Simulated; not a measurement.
**TeWS monolayer, Janus: modes against uniaxial strain along the armchair direction, normal to a, with the width clamped**

Wanted: the shifts of the zone-centre modes of TeWS monolayer, Janus with strain.

Main program and level: unnamed code; DFT PBEsol, scalar-relativistic, plane waves, PAW; PAW set soft_1.

## Step 1: Set-up

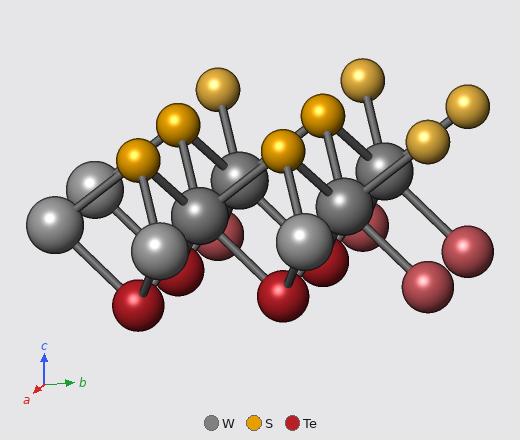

The cell as given, slightly off an axis (tungsten grey, sulfur orange, tellurium red). 2×2×1 cells are drawn. Some periodic images of atoms are drawn too.

The cell holds 3 atoms: 1 W, 1 S and 1 Te. Cell: a = 3.300 Å, b = 3.300 Å, c = 30.400 Å, α = 90.0°, β = 90.0°, γ = 120.0°. Vacuum lies along c. The height across the vacuum is the one that the program set for its solve, not the one typed.

## Step 2: A rough relaxation first

A rough relaxation comes first, because large forces or stress need no tight tolerances yet. The program lengthens the typed cell of 20.0 Å along the normal to 30.4 Å, as its cut-off of the electrostatics needs, and moves no atom.

The input, input.yaml:

```yaml
crystal:
  lattice:
    - [3.3, 0.0, 0.0]
    - [-1.65, 2.85788, 0.0]
    - [0.0, 0.0, 20.0]
  atoms:
    - { symbol: W, position: [0.333333, 0.666667, 0.5] }
    - { symbol: S, position: [0.666667, 0.333333, 0.58] }
    - { symbol: Te, position: [0.666667, 0.333333, 0.415] }
  periodic: [true, true, false]
kpoints:
  mp_grid: { grid: [9, 9, 1] }
hamiltonian:
  xc: pbesol
  pseudopotentials: { kind: paw, paw: { folder: soft_1 }, xc_functional: pbe }
scf:
  occupations: { method: gaussian, width: 0.1 }
output:
  forces: true
  stress: true
  eigenvalues: true
relax:
  adjacent_minimum: "off"
  f_tol: 0.05
  max_steps: 80
  cell: { stress_2d_tol: 0.02 }
```

The run is started by

```bash
$ dft run input.yaml --threads 4 --pin off --max-ram 16384MiB --backend cpu --events-out ev --progress --plain --runs-dir out
```

Numbers of over 12 decimals in the logs are rounded to 6 here.

Output:

```text
[...]
F+E_penalty+E_count = -18045.30418816 eV   max|allowed force component| = 1.951e-2 eV/Å   (the final SCF, on the basis selected at the relaxed cell)
  cell:  # Å, volume = 289.4482 Å³
    - [3.315762, 0, 0]
    - [-1.657881, 2.871534, 0]
    - [0, 0, 30.4]
  atoms:
    - { symbol: W, position: [0.333333, 0.666667, 0.332550] }
    - { symbol: S, position: [0.666667, 0.333333, 0.381180] }
    - { symbol: Te, position: [0.666667, 0.333333, 0.269822] }
[key lines of the parts left out:]
SCF converged after 9 iterations
Free energy (F): -18045.304188 eV
Fermi energy:    -4.394749 eV
P = ½ c Tr σ = -0.0093 N/m
```

The job ended after 15 s (4 threads of Arm Neoverse V2, shared host; peak memory 0.59 GiB; 56 s of CPU time).

The steps of the relaxation:

| step | energy less that of the first step (eV) | largest force component (eV/Å) | volume (Å³) |
| --- | --- | --- | --- |
| 1 | 0.0000 | 5.1320 | 286.70 |
| 2 | -0.2610 | 2.3241 | 289.81 |
| 3 | -0.4329 | 0.6495 | 291.22 |
| 4 | -0.4470 | 0.2225 | 289.15 |
| 5 | -0.4487 | 0.0195 | 289.45 |
| 6* | -0.4489 | 0.0195 | 289.45 |

Relaxation steps marked * repeat the geometry before them on a plane-wave basis chosen anew for their cell, so energy and pressure can jump there.

The run keeps the 6 symmetry operations that it works with, so distortions that break them were not tested.

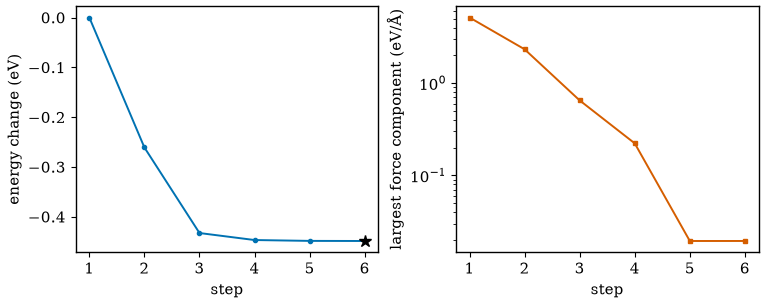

Energy and largest force along the relaxation. Stars mark steps on a basis chosen anew.

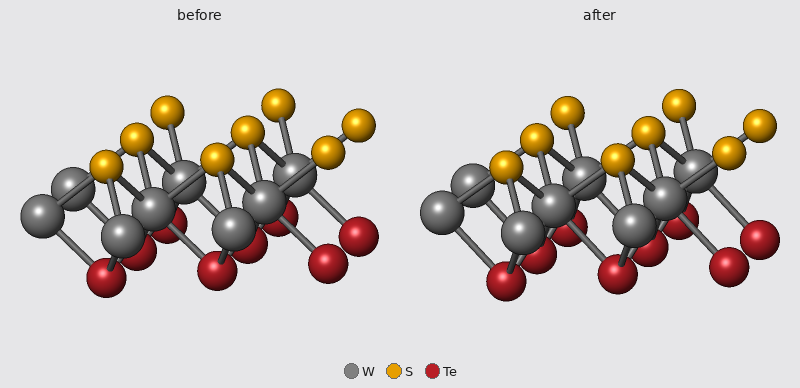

The structure before and after the relaxation, drawn at the same scale.

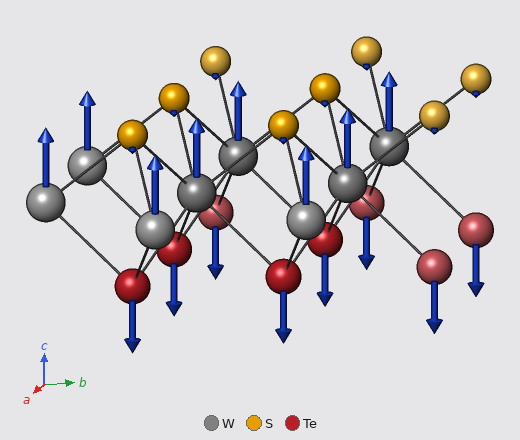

Displacements in the relaxation, exaggerated, measured against the changing cell; the longest in the cell stands for 0.11 Å. 2×2×1 cells are drawn. Some periodic images of atoms are drawn too.

| cell as run | before | after | change |
| --- | --- | --- | --- |
| a (Å) | 3.300 | 3.316 | +0.5 % |
| b (Å) | 3.300 | 3.316 | +0.5 % |

The atoms that moved most (Å, along periodic axes as changes of fractional coordinates times the final cell, across vacuum about the mean position):

| atom | dx | dy | dz | length |
| --- | --- | --- | --- | --- |
| W1 | 0.000 | 0.000 | 0.110 | 0.110 |
| Te3 | 0.000 | 0.000 | -0.097 | 0.097 |
| S2 | 0.000 | 0.000 | -0.012 | 0.012 |

The relaxed structure:

```
W S Te
1.0
     3.31576    0.00000    0.00000
    -1.65788    2.87153    0.00000
     0.00000    0.00000   30.40000
W S Te
1 1 1
Direct
  0.33333 0.66667 0.33255
  0.66667 0.33333 0.38118
  0.66667 0.33333 0.26982
```

Numbers from this step:

| Quantity | Value |
| --- | --- |
| gap on the k-mesh | 1.400 eV |
| area per atom | 3.174 Å² |

The relaxation ends with a largest force component of 0.020 eV/Å.

## Step 3: Bringing the structure to rest

Harmonic phonons are second derivatives at a point where the forces vanish, and they are wanted at zero stress, so atoms and cell are relaxed first.

input.yaml, the sections that differ from step 2:

```yaml
crystal:
  lattice:
    - [3.3157619919, 0.0, 0.0]
    - [-1.657880996, 2.8715341179, 0.0]
    - [0.0, 0.0, 30.4]
  atoms:
    - { symbol: W, position: [0.3333333333, 0.6666666667, 0.3325503201] }
    - { symbol: S, position: [0.6666666667, 0.3333333333, 0.3811803186] }
    - { symbol: Te, position: [0.6666666667, 0.3333333333, 0.2698219929] }
  periodic: [true, true, false]
scf:
  occupations: { method: gaussian, width: 0.02 }
relax:
  adjacent_minimum: "off"
  f_tol: 0.005
  max_steps: 80
  cell: { stress_2d_tol: 0.02 }
# kpoints, hamiltonian, output: as in step 2
```

Output:

```text
[...]
Crystal: 3 atoms, lattice volume = 289.448 Å³
Basis set: ecut = 420 eV, 5777 PW (Γ), exchange–correlation on 48×48×432 points (8 copies of the dense FFT grid, shifted against one another)
Bands: 22, of which v1, the nominal top of the filled ones, is band 18 counted from 1 (17 counted from 0)
Symmetry: 6 space group operations
[...]
k-points: 12 of 81 (time reversal used)
[...]
° read free of the cell's end (the report's vacuum.weakly_bound_levels)
--- Relaxed structure (3 steps of the walk, 2 accepted, 1 SCFs on fresh bases) ---
[...]
cell:  # Å, volume = 289.5676 Å³
    - [3.316446, 2.8873340754881352e-11, 0]
    - [-1.658223, 2.872126, 0]
    - [0, 0, 30.4]
  atoms:
    - { symbol: W, position: [0.333333, 0.666667, 0.332543] }
    - { symbol: S, position: [0.666667, 0.333333, 0.381142] }
    - { symbol: Te, position: [0.666667, 0.333333, 0.269868] }
[key lines of the parts left out:]
SCF converged after 8 iterations
Free energy (F): -18045.304205 eV
Fermi energy:    -4.393223 eV
P = ½ c Tr σ = -0.0021 N/m
```

It took 11 s on 4 threads; peak memory 0.59 GiB.

Little changed from the start: no atom moved by 0.005 Å and no cell edge by 0.1 %.

This step gave:

* gap on the k-mesh: 1.391 eV
* area per atom: 3.175 Å²

## Step 4: Tight relaxation

Phonons need small forces and stress, so the relaxation is finished with tight tolerances on 9×9×1 k points.

The input, input.yaml:

```yaml
crystal:
  lattice:
    - [3.3164456352, 0.0, 0.0]
    - [-1.6582228176, 2.8721261703, 0.0]
    - [0.0, 0.0, 30.4]
  atoms:
    - { symbol: W, position: [0.3333333333, 0.6666666667, 0.3325429555] }
    - { symbol: S, position: [0.6666666667, 0.3333333333, 0.38114203] }
    - { symbol: Te, position: [0.6666666667, 0.3333333333, 0.2698676461] }
  periodic: [true, true, false]
kpoints:
  mp_grid: { grid: [9, 9, 1] }
hamiltonian:
  xc: pbesol
  pseudopotentials: { kind: paw, paw: { folder: soft_1 }, xc_functional: pbe }
scf:
  occupations: { method: fixed }
output:
  forces: true
  stress: true
  eigenvalues: true
  write_density: true
  write_potential: true
  elf: true
  volumetric_format: npy
relax:
  adjacent_minimum: "off"
  f_tol: 0.001
  max_steps: 60
  cell: { stress_2d_tol: 0.002 }
```

Output:

```text
[...]
Crystal: 3 atoms, lattice volume = 289.568 Å³
Basis set: ecut = 420 eV, 5777 PW (Γ), exchange–correlation on 48×48×432 points (8 copies of the dense FFT grid, shifted against one another)
Bands: 22, of which v1, the nominal top of the filled ones, is band 18 counted from 1 (17 counted from 0)
Symmetry: 6 space group operations
[...]
k-points: 12 of 81 (time reversal used)
[...]
° read free of the cell's end (the report's vacuum.weakly_bound_levels)
--- Relaxed structure (2 steps of the walk, 2 accepted, 1 SCFs on fresh bases) ---
[...]
cell:  # Å, volume = 289.5653 Å³
    - [3.316432, 0, 0]
    - [-1.658216, 2.872114, 0]
    - [0, 0, 30.4]
  atoms:
    - { symbol: W, position: [0.333333, 0.666667, 0.332544] }
    - { symbol: S, position: [0.666667, 0.333333, 0.381141] }
    - { symbol: Te, position: [0.666667, 0.333333, 0.269868] }
[key lines of the parts left out:]
SCF converged after 11 iterations
Free energy (F): -18045.304206 eV
Fermi energy:    -5.088192 eV
P = ½ c Tr σ = -0.0003 N/m
```

It took 8.8 s on 4 threads; peak memory 0.6 GiB.

Little changed from the start: no atom moved by 0.005 Å and no cell edge by 0.1 %.

This step gave:

```
gap on the k-mesh : 1.390 eV
```

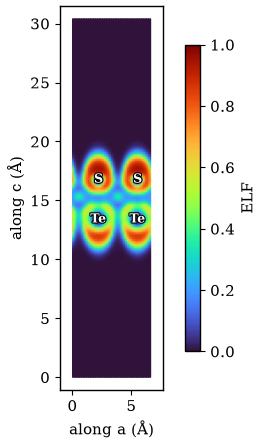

ELF in the ac plane at fractional y = 0.333, with atoms of S and Te within 0.2 Å of it. It is the smooth field of the valence electrons, not physical close to the nuclei.

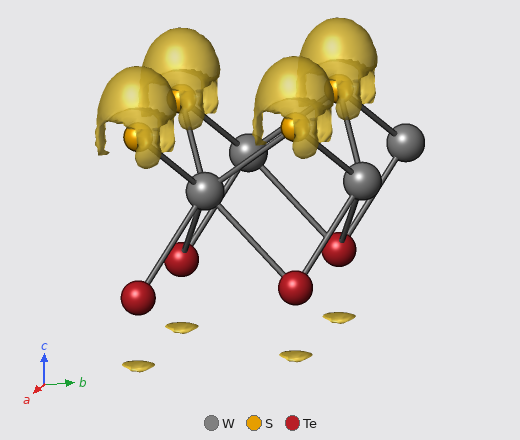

Surface of ELF = 0.85. 2×2×1 cells are drawn.

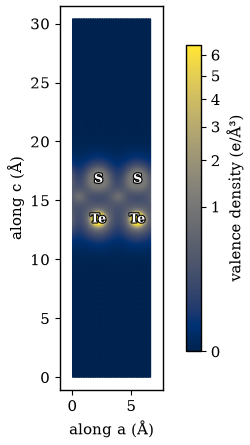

Valence density in the ac plane at fractional y = 0.333, with atoms of S and Te within 0.2 Å of it. It is the smooth field of the valence electrons, not physical close to the nuclei. The colour scale is stretched toward low values.

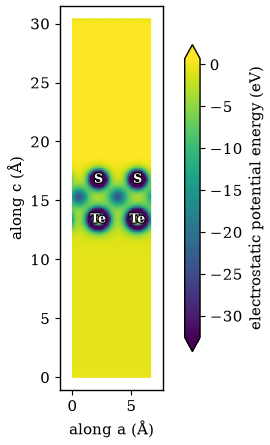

Electrostatic potential energy in the ac plane at fractional y = 0.333, with atoms of S and Te within 0.2 Å of it. With pseudopotentials it is smooth inside the atoms' cores, unlike the true potential.

The largest force component left is 0.55 meV/Å, within the tolerances set.

## Step 5: Zone-centre response at rest

Phonons follow from the second derivative of the energy, found here by linear response.

The modes at rest are the reference of the series.

input.yaml, the sections that differ from step 4:

```yaml
crystal:
  lattice:
    - [3.3164321266, 0.0, 0.0]
    - [-1.6582160633, 2.8721144715, 0.0]
    - [0.0, 0.0, 30.4]
  atoms:
    - { symbol: W, position: [0.3333333333, 0.6666666667, 0.3325443826] }
    - { symbol: S, position: [0.6666666667, 0.3333333333, 0.381140503] }
    - { symbol: Te, position: [0.6666666667, 0.3333333333, 0.2698677459] }
  periodic: [true, true, false]
output:
  eigenvalues: true
phonons:
  method: dfpt
# kpoints, hamiltonian, scf: as in step 4
# relax: removed
```

Output:

```text
[...]
Crystal: 3 atoms, lattice volume = 289.565 Å³
Basis set: ecut = 420 eV, 5777 PW (Γ), exchange–correlation on 48×48×432 points (8 copies of the dense FFT grid, shifted against one another)
Bands: 22, of which v1, the nominal top of the filled ones, is band 18 counted from 1 (17 counted from 0)
Symmetry: 6 space group operations
k-points: 25 of 81 (irreducible under 2 space group operations, time reversal used)
[...]
SCF iter   1: F=—  HF=-18045.852722 eV  |F-HF|=—  |Δ(HF+E_count)|=         —  Δρ=1.69e-2  dr2=3.59e0  ethr=3.10e-3  ⟨swp⟩=7.4  Hψ=3373  notcnv=0  defer=44
[...]
SCF iter  13: F=-18045.304206 eV  HF=-18045.304206 eV  |F-HF|=1.46e-11  |Δ(HF+E_count)|=  1.13e-10  Δρ=9.72e-8  dr2=4.14e-11  ethr=1.00e-12  ⟨swp⟩=20.6  Hψ=6868  notcnv=0
SCF 1 converged in 13 iterations: F = -18045.304206 eV  dr2 = 4.14e-11
[...]
DFPT response loops at Γ: preconditioner auto → none (the input reference at scf.mixing.eps_inf says where Resta's filter doesn't serve); β = 0.50; Broyden in place of MSR1
SCF converged after 13 iterations
Free energy (F): -18045.304206 eV
[...]
Internal energy: -18045.304206 eV  (E = F + TS)
E sigma→0 (E₀):  -18045.304206 eV
Fermi energy:    -5.088206 eV
[...]
--- Band table (eV; the first three rows and the last of 25) ---
  k-point 0: bands = [... 14 lower, -7.8847, -5.9754, -5.9754, -5.0882, -2.2821 (-2.2821°), -2.2821 (-2.2821°), -1.3611, -1.2205]
  k-point 1: bands = [... 14 lower, -7.7156, -6.3311, -6.1396, -5.1694, -2.5041, -2.1997 (-2.1997°), -2.1889, -1.3857]
  k-point 2: bands = [... 14 lower, -7.8916, -6.9831, -6.2459, -5.6727, -3.3939, -2.5158, -2.1790, -1.1740]
  k-point 24: bands = [... 14 lower, -8.5804, -7.9419, -6.8898, -5.7028, -3.6398, -2.6442, -2.0880, -0.9128]
  ° read free of the cell's end (the report's vacuum.weakly_bound_levels)
--- Phonons (Γ-DFPT): 6 representative perturbations + reference, on 25 of 81 k-points (Σ response iterations 27) ---
  k mesh reduced under 2 symmetry operations, with k and −k counted as one. Each operation leaves every solved perturbation unchanged. A smaller set is not used because it would not reduce the number of displacements times k-points to solve
  ASR residual: 7.685e-5 → 0.000e0 eV/Å²; symmetrization residual: 1.527e-5 eV/Å²
  ASR residual per site (eV/Å²): 3.74e-5 6.68e-5 7.68e-5
  Γ frequencies (cm⁻¹): 0.00 0.00 0.00 153.22 153.22 217.99 319.16 319.16 396.09
  non-analytic LO–TO correction: not included (Born effective charges unavailable; polar crystals: no LO–TO splitting at Γ)
```

Wall time 32 s (4 threads); peak memory 1 GiB.

This step gave:

```yaml
sum_rule_residual_before_enforcement: 7.68e-5 eV/Å²
point_group: 3m
highest_optical_mode_at_the_zone_centre_no_lo_to_term: 396.1 cm⁻¹
lowest_optical_zone_centre_mode: 153.2 cm⁻¹
```

Without the LO-TO term. Patterns of degenerate modes are one choice out of their space. Modes at Γ, with each element's share of the kinetic energy:

| mode | frequency (cm⁻¹) | symmetry | W % | S % | Te % |
| --- | --- | --- | --- | --- | --- |
| 1 | 0.0 | acoustic | 54 | 9 | 37 |
| 2 | 0.0 | acoustic | 54 | 9 | 37 |
| 3 | 0.0 | acoustic | 54 | 9 | 37 |
| 4 | 153.2 | E | 27 | 11 | 62 |
| 5 | 153.2 | E | 27 | 11 | 62 |
| 6 | 218.0 | A1 | 31 | 6 | 63 |
| 7 | 319.2 | E | 20 | 80 | 1 |
| 8 | 319.2 | E | 20 | 80 | 1 |
| 9 | 396.1 | A1 | 16 | 84 | 0 |

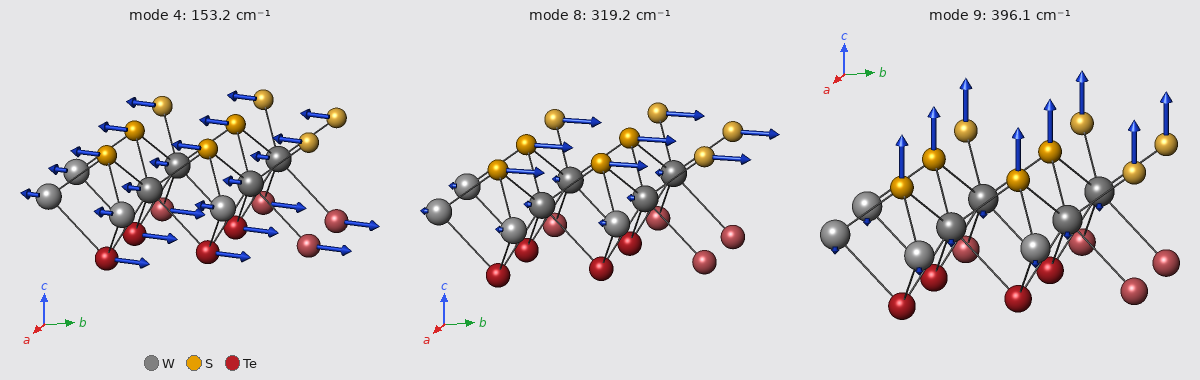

Displacement patterns of modes 4, 8 and 9 at Γ; arrows are exaggerated. 2×2×1 cells are drawn. Some periodic images of atoms are drawn too.

Before it was imposed, the acoustic sum rule was missed by 7.7e-5 eV/Å². Small misses are needed for a sound result but don't prove that mesh and cutoff are converged. The lowest optical mode is real, 153 cm⁻¹.

## Step 6: Relaxation of a member: uniaxial strain of +5 % along the armchair direction, normal to a, with the width clamped

The cell takes a uniaxial strain of +5 % along the armchair direction, normal to a, with the width clamped. The cell is held, and the atoms relax in it.

input.yaml, the sections that differ from step 5:

```yaml
crystal:
  lattice:
    - [3.3164321266, 0.0, 0.0]
    - [-1.6582160633, 3.015720195, 0.0]
    - [0.0, 0.0, 30.4]
  atoms:
    - { symbol: W, position: [0.3350737339, 0.6701474677, 0.3325152736] }
    - { symbol: S, position: [0.6656152963, 0.3312305925, 0.3802791659] }
    - { symbol: Te, position: [0.6659776366, 0.3319552731, 0.2707581919] }
  periodic: [true, true, false]
scf:
  occupations: { method: gaussian, width: 0.02 }
output:
  forces: true
  stress: true
  eigenvalues: true
relax:
  adjacent_minimum: "off"
  f_tol: 0.001
  max_steps: 60
# kpoints, hamiltonian: as in step 5
# phonons: removed
```

Output:

```text
[...]
--- Relaxed structure (5 steps of the walk, 4 accepted, 0 SCFs on fresh bases) ---
  F+E_penalty+E_count = -18045.22143337 eV   max|allowed force component| = 3.297e-5 eV/Å
  cell:  # Å, volume = 304.0435 Å³
    - [3.3164321266, 0.0, 0.0]
    - [-1.6582160633, 3.015720195, 0.0]
    - [0.0, 0.0, 30.4]
  atoms:
    - { symbol: W, position: [0.335444, 0.670887, 0.332512] }
    - { symbol: S, position: [0.665395, 0.330791, 0.380064] }
    - { symbol: Te, position: [0.665828, 0.331655, 0.270976] }
[key lines of the parts left out:]
SCF converged after 5 iterations
Free energy (F): -18045.221433 eV
Fermi energy:    -4.504341 eV
P = ½ c Tr σ = -3.0800 N/m
```

The job ended after 21 s (4 threads; peak memory 0.67 GiB).

The steps of the relaxation:

| step | energy less that of the first step (eV) | largest force component (eV/Å) |
| --- | --- | --- |
| 1 | 0.0000 | 0.1066 |
| 2 | 0.0028 | 0.3032 |
| 3 | -0.0008 | 0.0136 |
| 4 | -0.0008 | 0.0036 |
| 5 | -0.0008 | 0.0000 |

Relaxation step 2 was tried and not accepted.

Forces are held to the 2 operations that the run works with; a distortion that breaks them can't arise in this run.

Final coordinates:

```
W S Te
1.0
     3.31643    0.00000    0.00000
    -1.65822    3.01572    0.00000
     0.00000    0.00000   30.40000
W S Te
1 1 1
Direct
  0.33544 0.67089 0.33251
  0.66540 0.33079 0.38006
  0.66583 0.33166 0.27098
```

This step gave:

```yaml
gap_on_the_k_mesh: 0.8648 eV
area_per_atom: 3.334 Å²
```

The largest force component left is 0.033 meV/Å.

(Part 1 of 2 ends here.)

[Logs are printed without paths, hosts, clocks, repeated set-up lines and the standing remarks that a program may print on its own settings, such as how far it seeks lower states.]

[Hosts, paths, dates, database ids (printed as entryN), source tags and the programs' standing remarks are cut or masked in the printed files.]
